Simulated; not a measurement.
# Geometry relaxation, with input and output: K₈Nb₈HO₂₄ (part 1 of 3)

- system: K₈Nb₈HO₂₄ (defect cell, 41 atoms in the cell)
- method: DFT, PBEsol, PAW, plane waves

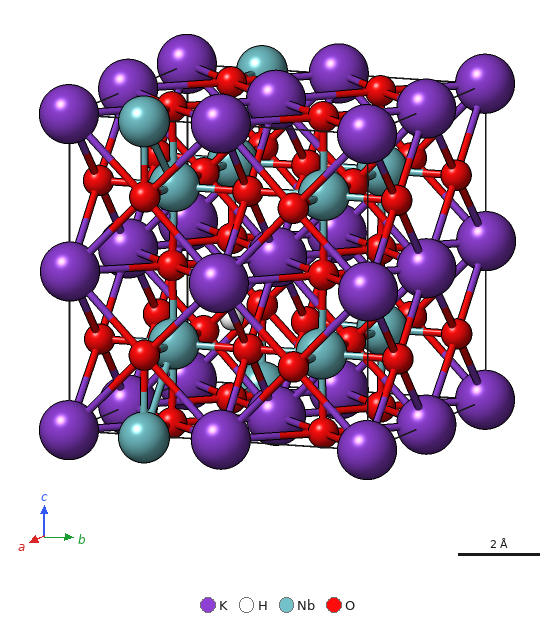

Figure 1. The input geometry (ball-and-stick view of the cell of the calculation, seen slightly off an axis).

## The input
```yaml
crystal:
  lattice:
    - [7.972960, 0.000000, 0.000000]
    - [0.000000, 7.972960, 0.000000]
    - [0.000000, 0.000000, 7.972960]
  atoms:
    - { symbol: K, position: [0.001183, 0.998365, 0.000888], spin: 0.083 }
    - { symbol: K, position: [0.002064, 0.002304, 0.503257] }
    - { symbol: K, position: [0.998385, 0.506766, 0.002274], spin: 0.083 }
    - { symbol: K, position: [0.001229, 0.501190, 0.497671] }
    - { symbol: K, position: [0.497130, 0.997606, 0.000935] }
    - { symbol: K, position: [0.496118, 0.997391, 0.495627] }
    - { symbol: K, position: [0.504036, 0.496121, 0.998510] }
    - { symbol: K, position: [0.500220, 0.498595, 0.500158] }
    - { symbol: H, position: [0.250539, 0.248041, 0.250706], spin: 0.083 }
    - { symbol: Nb, position: [0.250388, 0.250564, 0.745496] }
    - { symbol: Nb, position: [0.250429, 0.751962, 0.248797] }
    - { symbol: Nb, position: [0.249822, 0.752179, 0.751838] }
    - { symbol: Nb, position: [0.750122, 0.250570, 0.250436] }
    - { symbol: Nb, position: [0.751607, 0.252587, 0.749567] }
    - { symbol: Nb, position: [0.751504, 0.746813, 0.250629] }
    - { symbol: Nb, position: [0.747534, 0.753353, 0.752119] }
    - { symbol: Nb, position: [0.006116, 0.252145, 0.994678], spin: 0.083 }
    - { symbol: O, position: [0.248740, 0.244768, 0.998537], spin: 0.083 }
    - { symbol: O, position: [0.252853, 0.248606, 0.504740], spin: 0.083 }
    - { symbol: O, position: [0.245847, 0.744433, 0.001395] }
    - { symbol: O, position: [0.249432, 0.747196, 0.502219] }
    - { symbol: O, position: [0.753280, 0.245103, 0.999781], spin: 0.083 }
    - { symbol: O, position: [0.752641, 0.246706, 0.498120] }
    - { symbol: O, position: [0.747413, 0.751095, 0.999379] }
    - { symbol: O, position: [0.751289, 0.752293, 0.500102] }
    - { symbol: O, position: [0.000134, 0.250956, 0.253574], spin: 0.083 }
    - { symbol: O, position: [0.996927, 0.251132, 0.753970], spin: 0.083 }
    - { symbol: O, position: [0.997849, 0.750246, 0.247837] }
    - { symbol: O, position: [0.998357, 0.750092, 0.750026] }
    - { symbol: O, position: [0.497280, 0.250785, 0.251048], spin: 0.083 }
    - { symbol: O, position: [0.498972, 0.252759, 0.751004] }
    - { symbol: O, position: [0.495530, 0.742657, 0.246781] }
    - { symbol: O, position: [0.500019, 0.753745, 0.747990] }
    - { symbol: O, position: [0.246008, 0.000117, 0.248186], spin: 0.083 }
    - { symbol: O, position: [0.251511, 0.000518, 0.751344] }
    - { symbol: O, position: [0.250069, 0.498419, 0.255265], spin: 0.083 }
    - { symbol: O, position: [0.248397, 0.498829, 0.751411] }
    - { symbol: O, position: [0.749158, 0.002021, 0.249463] }
    - { symbol: O, position: [0.748794, 0.997916, 0.750882] }
    - { symbol: O, position: [0.747102, 0.499475, 0.248597] }
    - { symbol: O, position: [0.751067, 0.499992, 0.748732] }
  symmetry: { detect: false }
kpoints:
  mp_grid: { grid: [1, 1, 1], shift: [0.25, 0.25, 0.25] }
hamiltonian:
  xc: pbesol
magnetization:
  spin_polarized: true
scf:
  occupations: { method: fermi_dirac, width: 0.01 }
relax:
  f_tol: 0.03
  max_steps: 80
  escape_saddle: false
  adjacent_minimum: "off"
output:
  forces: true
  eigenvalues: true
  populations: true
  write_density: true
  write_potential: true
  elf: true
  volumetric_format: npy
```

Launch command:
```bash
dft run in.yaml --threads 8 --pin off --max-ram 13300MiB --runs-dir r --events-out ev --progress --plain
```

## Output
```
Pseudopotentials: kind: paw
Functional definition: PBEsol
  exchange = pbesol_x
  correlation = pbesol_c
Crystal: 41 atoms, lattice volume = 506.826 Å³
Basis set: ecut = 420 eV, 9843 PW (Γ), exchange–correlation on 108×108×108 points (8 copies of the dense FFT grid, shifted against one another)
Bands: 202, of which v1, the nominal top of the filled ones, is band 161 counted from 1 (160 counted from 0)
Symmetry: 1 space group operations
k-points: 1
Non-local potential: K, projectors of the file, l = 0: 3, l = 1: 2, l = 2: 2
Non-local potential: H, projectors of the file, l = 0: 2, l = 1: 1
Non-local potential: Nb, projectors of the file, l = 0: 3, l = 1: 2, l = 2: 2, l = 3: 1
Non-local potential: O, projectors of the file, l = 0: 2, l = 1: 2, l = 2: 1
PAW form: soft (Blöchl's): semilocal exchange-correlation on the pseudo side does not see the compensation charge
PAW frozen core: K, regenerated for the run's functional, and the local potential with it (the file was generated under x = pbe(κ = 0.804, μ = 0.2195149727645171), c = pbe(β = 0.06672455060314922))
PAW frozen core: Nb, regenerated for the run's functional, and the local potential with it (the file was generated under x = pbe(κ = 0.804, μ = 0.2195149727645171), c = pbe(β = 0.06672455060314922))
PAW frozen core: O, regenerated for the run's functional, and the local potential with it (the file was generated under x = pbe(κ = 0.804, μ = 0.2195149727645171), c = pbe(β = 0.06672455060314922))
PAW one-centre angular grid: K, 110 points (default); XC on 64 Gauss nodes
PAW one-centre angular grid: H, 110 points (default); XC on 64 Gauss nodes
PAW one-centre angular grid: Nb, 590 points (default); XC on 64 Gauss nodes
PAW one-centre angular grid: O, 110 points (default); XC on 64 Gauss nodes
Initial density: superposition of atomic densities (chi_scale 0.1, normalization cell, long waves kept (reshape's long-wave potential 0.25 eV rms))
Starting moments: Σ|m| = 0.996 μB on 12 of 41 sites
Initial wavefunctions: pseudopotential atomic-orbital guess
Functional: x = pbesol(κ = 0.804, μ = 0.12345679012345678), c = pbesol(β = 0.046)
SCF iter   1: F=—  HF=-61594.366024 eV  |F-HF|=—  |Δ(HF+E_count)|=         —  Δρ=4.59e-2 (↑4.32e-2 ↓4.59e-2)  dr2=6.70e1  dr2_m=1.43e-1  M=1.224 μB ∫|m|=1.307 μB  β_m=0.30  ethr=3.10e-3  ⟨swp⟩=6.0  Hψ=1726  notcnv=0  defer=38
Mixer restart at iter 1: flushing history
preconditioner: auto → Resta (q_TF=auto, 2.528 Å⁻¹)  ε∞=4.9  [insulator: Δε(μ)=0.041 eV  Ē_g=12.930 eV  σ=0.010 eV  W_gap=0.77  n_scr=146 (ndim 8)  ℏωp=25.6 eV  f_vac=0.000  D(μ)=20.74/eV (n_scr^D=170)  ε∞_Penn≈4.9]
spin=Collinear: Resta preconditioning applied to the charge; magnetization (m = ρ↑ − ρ↓) channel mixes plain (no charge-response kernel on spin).
SCF iter   2: F=—  HF=-61585.898377 eV  |F-HF|=—  |Δ(HF+E_count)|=    8.47e0  Δρ=2.54e-2 (↑2.48e-2 ↓2.54e-2)  dr2=1.86e1  dr2_m=1.51e-1  M=1.102 μB ∫|m|=1.531 μB  β_m=0.44  ethr=3.10e-3  ⟨swp⟩=3.0  Hψ=787  notcnv=0  defer=70
SCF iter   3: F=—  HF=-61586.765662 eV  |F-HF|=—  |Δ(HF+E_count)|=   8.67e-1  Δρ=1.19e-2 (↑1.09e-2 ↓1.19e-2)  dr2=2.88e0  dr2_m=4.05e-2  M=0.861 μB ∫|m|=1.356 μB  β_m=0.62  ethr=3.10e-3  ⟨swp⟩=2.0  Hψ=670  notcnv=0  defer=72
SCF iter   4: F=—  HF=-61589.451730 eV  |F-HF|=—  |Δ(HF+E_count)|=    2.69e0  Δρ=5.77e-3 (↑4.88e-3 ↓5.77e-3)  dr2=6.44e-1  dr2_m=1.69e-2  M=0.875 μB ∫|m|=1.210 μB  β_m=0.73  ethr=8.97e-4  ⟨swp⟩=3.0  Hψ=703  notcnv=0  defer=72
SCF iter   5: F=—  HF=-61589.496355 eV  |F-HF|=—  |Δ(HF+E_count)|=   4.46e-2  Δρ=3.04e-3 (↑3.04e-3 ↓2.94e-3)  dr2=1.57e-1  dr2_m=6.04e-3  M=0.995 μB ∫|m|=1.197 μB  β_m=0.70  ethr=2.00e-4  ⟨swp⟩=3.0  Hψ=751  notcnv=0  defer=72
SCF iter   6: F=—  HF=-61589.549484 eV  |F-HF|=—  |Δ(HF+E_count)|=         —  Δρ=7.16e-3 (↑7.16e-3 ↓4.34e-3)  dr2=9.79e-2  dr2_m=1.42e-1  M=1.000 μB ∫|m|=1.626 μB  β_m=1.00  ethr=4.88e-5  ⟨swp⟩=2.0  Hψ=672  notcnv=0  defer=72
Mixer restart at iter 6: flushing history
SCF iter   7: F=—  HF=-61589.552568 eV  |F-HF|=—  |Δ(HF+E_count)|=         —  Δρ=3.20e-3 (↑3.20e-3 ↓3.11e-3)  dr2=1.20e-1  dr2_m=1.83e-2  M=1.000 μB ∫|m|=1.901 μB  β_m=0.70  ethr=1.56e-5  ⟨swp⟩=3.0  Hψ=754  notcnv=0  defer=72
Mixer restart at iter 7: flushing history
SCF iter   8: F=—  HF=-61589.551331 eV  |F-HF|=—  |Δ(HF+E_count)|=   1.24e-3  Δρ=2.46e-3 (↑2.46e-3 ↓2.04e-3)  dr2=8.44e-2  dr2_m=4.34e-3  M=1.000 μB ∫|m|=1.942 μB  β_m=0.61  ethr=1.56e-5  ⟨swp⟩=3.0  Hψ=797  notcnv=0  defer=72
SCF iter   9: F=—  HF=-61589.536793 eV  |F-HF|=—  |Δ(HF+E_count)|=   1.45e-2  Δρ=8.72e-4 (↑8.72e-4 ↓7.82e-4)  dr2=6.76e-3  dr2_m=1.35e-3  M=1.000 μB ∫|m|=1.894 μB  β_m=0.63  ethr=1.56e-5  ⟨swp⟩=2.0  Hψ=641  notcnv=0  defer=72
SCF iter  10: F=—  HF=-61589.531917 eV  |F-HF|=—  |Δ(HF+E_count)|=   4.88e-3  Δρ=5.16e-4 (↑5.16e-4 ↓2.58e-4)  dr2=9.08e-4  dr2_m=4.66e-4  M=1.000 μB ∫|m|=1.903 μB  β_m=0.81  ethr=2.11e-6  ⟨swp⟩=2.0  Hψ=674  notcnv=0  defer=72
SCF iter  11: F=—  HF=-61589.532531 eV  |F-HF|=—  |Δ(HF+E_count)|=   6.14e-4  Δρ=3.39e-4 (↑3.39e-4 ↓2.22e-4)  dr2=9.92e-4  dr2_m=1.05e-4  M=1.000 μB ∫|m|=1.911 μB  β_m=0.78  ethr=2.83e-7  ⟨swp⟩=2.0  Hψ=729  notcnv=0  defer=72
SCF iter  12: F=—  HF=-61589.532481 eV  |F-HF|=—  |Δ(HF+E_count)|=   5.00e-5  Δρ=2.12e-4 (↑2.12e-4 ↓1.11e-4)  dr2=3.53e-4  dr2_m=4.56e-5  M=1.000 μB ∫|m|=1.921 μB  β_m=0.79  ethr=2.83e-7  ⟨swp⟩=2.0  Hψ=682  notcnv=0  defer=72
SCF iter  13: F=—  HF=-61589.532502 eV  |F-HF|=—  |Δ(HF+E_count)|=   2.06e-5  Δρ=1.02e-4 (↑1.02e-4 ↓4.62e-5)  dr2=7.87e-5  dr2_m=1.37e-5  M=1.000 μB ∫|m|=1.924 μB  β_m=0.82  ethr=1.10e-7  ⟨swp⟩=2.5  Hψ=715  notcnv=0  defer=72
SCF iter  14: F=—  HF=-61589.532502 eV  |F-HF|=—  |Δ(HF+E_count)|=   2.56e-7  Δρ=4.03e-5 (↑4.03e-5 ↓2.94e-5)  dr2=1.09e-5  dr2_m=3.07e-6  M=1.000 μB ∫|m|=1.921 μB  β_m=0.88  ethr=2.45e-8  ⟨swp⟩=2.0  Hψ=722  notcnv=0  defer=72
SCF iter  15: F=—  HF=-61589.532503 eV  |F-HF|=—  |Δ(HF+E_count)|=   1.11e-6  Δρ=2.56e-5 (↑2.56e-5 ↓2.47e-5)  dr2=8.62e-6  dr2_m=7.47e-7  M=1.000 μB ∫|m|=1.921 μB  β_m=0.74  ethr=3.41e-9  ⟨swp⟩=2.0  Hψ=680  notcnv=0  defer=72
SCF iter  16: F=—  HF=-61589.532501 eV  |F-HF|=—  |Δ(HF+E_count)|=   1.22e-6  Δρ=3.76e-5 (↑3.76e-5 ↓7.52e-6)  dr2=1.27e-5  dr2_m=1.68e-6  M=1.000 μB ∫|m|=1.919 μB  β_m=0.78  ethr=2.68e-9  ⟨swp⟩=16.5  Hψ=3437  notcnv=0
SCF iter  17: F=—  HF=-61589.532501 eV  |F-HF|=—  |Δ(HF+E_count)|=   1.71e-7  Δρ=1.86e-5 (↑1.86e-5 ↓4.97e-6)  dr2=3.16e-6  dr2_m=3.84e-7  M=1.000 μB ∫|m|=1.919 μB  β_m=0.68  ethr=2.68e-9  ⟨swp⟩=8.0  Hψ=2371  notcnv=0
SCF iter  18: F=-61589.532501 eV  HF=-61589.532501 eV  |F-HF|=1.89e-8  |Δ(HF+E_count)|=   1.13e-7  Δρ=1.48e-6 (↑1.48e-6 ↓1.06e-6)  dr2=2.53e-8  dr2_m=2.27e-9  M=1.000 μB ∫|m|=1.920 μB  ethr=9.85e-10  ⟨swp⟩=7.5  Hψ=2103  notcnv=0
SCF 1 converged in 18 iterations: F = -61589.532501 eV  dr2 = 2.53e-8
  greatest PAW one-centre occupation: 1.000 electrons in one spin orbital (limit 2), on the Nb atom at site 16 (counted from 0), in its partial waves of l = 1
relax step   1: F+E_penalty+E_count = -61589.53250112 eV  Δ(F+E_penalty+E_count) = +0.000e0 eV  max|allowed force component| = 1.083e1 eV/Å  Δτ_max = 0.0000 Å  (18 SCF iters, dr2 threshold 2.25e-5 eV, accepted)
Initial density: handed on by an earlier stage of this run
Starting moments: Σ|m| = 0.996 μB on 12 of 41 sites; this step starts from the density that it was given
Initial wavefunctions: those handed on with the density
preconditioner: auto → Resta (q_TF=auto, 2.528 Å⁻¹)  ε∞=5.4  [insulator: Δε(μ)=0.101 eV  Ē_g=12.255 eV  σ=0.010 eV  W_gap=0.99  n_scr=146 (ndim 8)  ℏωp=25.6 eV  f_vac=0.011  D(μ)=1.26/eV (n_scr^D=0)  ε∞_Penn≈5.4]
spin=Collinear: Resta preconditioning applied to the charge; magnetization (m = ρ↑ − ρ↓) channel mixes plain (no charge-response kernel on spin).
relax step   2: F+E_penalty+E_count = -61594.83945578 eV  Δ(F+E_penalty+E_count) = -5.307e0 eV  max|allowed force component| = 4.774e0 eV/Å  Δτ_max = 0.1950 Å  (10 SCF iters, dr2 threshold 1.00e-4 eV, accepted)
preconditioner: auto → Resta (q_TF=auto, 2.528 Å⁻¹)  ε∞=5.2  [insulator: Δε(μ)=0.103 eV  Ē_g=12.469 eV  σ=0.010 eV  W_gap=0.99  n_scr=146 (ndim 8)  ℏωp=25.6 eV  f_vac=0.012  D(μ)=1.20/eV (n_scr^D=0)  ε∞_Penn≈5.2]
spin=Collinear: Resta preconditioning applied to the charge; magnetization (m = ρ↑ − ρ↓) channel mixes plain (no charge-response kernel on spin).
relax step   3: F+E_penalty+E_count = -61597.53274314 eV  Δ(F+E_penalty+E_count) = -2.693e0 eV  max|allowed force component| = 4.413e0 eV/Å  Δτ_max = 0.1940 Å  (9 SCF iters, dr2 threshold 1.00e-4 eV, accepted)
preconditioner: auto → Resta (q_TF=auto, 2.528 Å⁻¹)  ε∞=5.3  [insulator: Δε(μ)=0.157 eV  Ē_g=12.395 eV  σ=0.010 eV  W_gap=1.00  n_scr=146 (ndim 8)  ℏωp=25.6 eV  f_vac=0.012  D(μ)=0.08/eV (n_scr^D=0)  ε∞_Penn≈5.3]
spin=Collinear: Resta preconditioning applied to the charge; magnetization (m = ρ↑ − ρ↓) channel mixes plain (no charge-response kernel on spin).
relax step   4: F+E_penalty+E_count = -61598.70892102 eV  Δ(F+E_penalty+E_count) = -1.176e0 eV  max|allowed force component| = 2.340e0 eV/Å  Δτ_max = 0.1949 Å  (11 SCF iters, dr2 threshold 1.00e-4 eV, accepted)
preconditioner: auto → Resta (q_TF=auto, 2.528 Å⁻¹)  ε∞=5.3  [insulator: Δε(μ)=0.265 eV  Ē_g=12.364 eV  σ=0.010 eV  W_gap=1.00  n_scr=146 (ndim 8)  ℏωp=25.6 eV  f_vac=0.012  D(μ)=0.00/eV (n_scr^D=0)  ε∞_Penn≈5.3]
spin=Collinear: Resta preconditioning applied to the charge; magnetization (m = ρ↑ − ρ↓) channel mixes plain (no charge-response kernel on spin).
relax step   5: F+E_penalty+E_count = -61599.84344146 eV  Δ(F+E_penalty+E_count) = -1.135e0 eV  max|allowed force component| = 1.807e0 eV/Å  Δτ_max = 0.1951 Å  (9 SCF iters, dr2 threshold 1.00e-4 eV, accepted)
preconditioner: auto → Resta (q_TF=auto, 2.528 Å⁻¹)  ε∞=5.3  [insulator: Δε(μ)=0.294 eV  Ē_g=12.358 eV  σ=0.010 eV  W_gap=1.00  n_scr=146 (ndim 8)  ℏωp=25.6 eV  f_vac=0.013  D(μ)=0.00/eV (n_scr^D=0)  ε∞_Penn≈5.3]
spin=Collinear: Resta preconditioning applied to the charge; magnetization (m = ρ↑ − ρ↓) channel mixes plain (no charge-response kernel on spin).
relax step   6: F+E_penalty+E_count = -61600.69775659 eV  Δ(F+E_penalty+E_count) = -8.543e-1 eV  max|allowed force component| = 1.899e0 eV/Å  Δτ_max = 0.1957 Å  (7 SCF iters, dr2 threshold 1.00e-4 eV, accepted)
preconditioner: auto → Resta (q_TF=auto, 2.528 Å⁻¹)  ε∞=5.3  [insulator: Δε(μ)=0.303 eV  Ē_g=12.367 eV  σ=0.010 eV  W_gap=1.00  n_scr=146 (ndim 8)  ℏωp=25.6 eV  f_vac=0.013  D(μ)=0.00/eV (n_scr^D=0)  ε∞_Penn≈5.3]
spin=Collinear: Resta preconditioning applied to the charge; magnetization (m = ρ↑ − ρ↓) channel mixes plain (no charge-response kernel on spin).
relax step   7: F+E_penalty+E_count = -61601.38267574 eV  Δ(F+E_penalty+E_count) = -6.849e-1 eV  max|allowed force component| = 1.443e0 eV/Å  Δτ_max = 0.1951 Å  (7 SCF iters, dr2 threshold 1.00e-4 eV, accepted)
preconditioner: auto → Resta (q_TF=auto, 2.528 Å⁻¹)  ε∞=5.3  [insulator: Δε(μ)=0.067 eV  Ē_g=12.366 eV  σ=0.010 eV  W_gap=0.93  n_scr=146 (ndim 8)  ℏωp=25.6 eV  f_vac=0.013  D(μ)=7.32/eV (n_scr^D=32)  ε∞_Penn≈5.3]
spin=Collinear: Resta preconditioning applied to the charge; magnetization (m = ρ↑ − ρ↓) channel mixes plain (no charge-response kernel on spin).
relax step   8: F+E_penalty+E_count = -61602.26494516 eV  Δ(F+E_penalty+E_count) = -8.823e-1 eV  max|allowed force component| = 1.097e0 eV/Å  Δτ_max = 0.2000 Å  (8 SCF iters, dr2 threshold 1.00e-4 eV, accepted)
preconditioner: auto → Resta (q_TF=auto, 2.528 Å⁻¹)  ε∞=5.3  [insulator: Δε(μ)=0.031 eV  Ē_g=12.365 eV  σ=0.010 eV  W_gap=0.66  n_scr=146 (ndim 8)  ℏωp=25.6 eV  f_vac=0.013  D(μ)=31.65/eV (n_scr^D=340)  ε∞_Penn≈5.3]
spin=Collinear: Resta preconditioning applied to the charge; magnetization (m = ρ↑ − ρ↓) channel mixes plain (no charge-response kernel on spin).
relax step   9: F+E_penalty+E_count = -61603.10242359 eV  Δ(F+E_penalty+E_count) = -8.375e-1 eV  max|allowed force component| = 1.960e0 eV/Å  Δτ_max = 0.1948 Å  (10 SCF iters, dr2 threshold 1.00e-4 eV, accepted)
preconditioner: auto → Resta (q_TF=auto, 2.528 Å⁻¹)  ε∞=5.2  [insulator: Δε(μ)=0.082 eV  Ē_g=12.465 eV  σ=0.010 eV  W_gap=0.97  n_scr=146 (ndim 8)  ℏωp=25.6 eV  f_vac=0.015  D(μ)=3.88/eV (n_scr^D=18)  ε∞_Penn≈5.2]
spin=Collinear: Resta preconditioning applied to the charge; magnetization (m = ρ↑ − ρ↓) channel mixes plain (no charge-response kernel on spin).
```

Time and hardware: a run of the PBEsol relaxation behind this (41 atoms in its input) needed 97 s (wall time) on 8 threads of AMD EPYC 9R45. The host was shared with other jobs. The program was a development build.
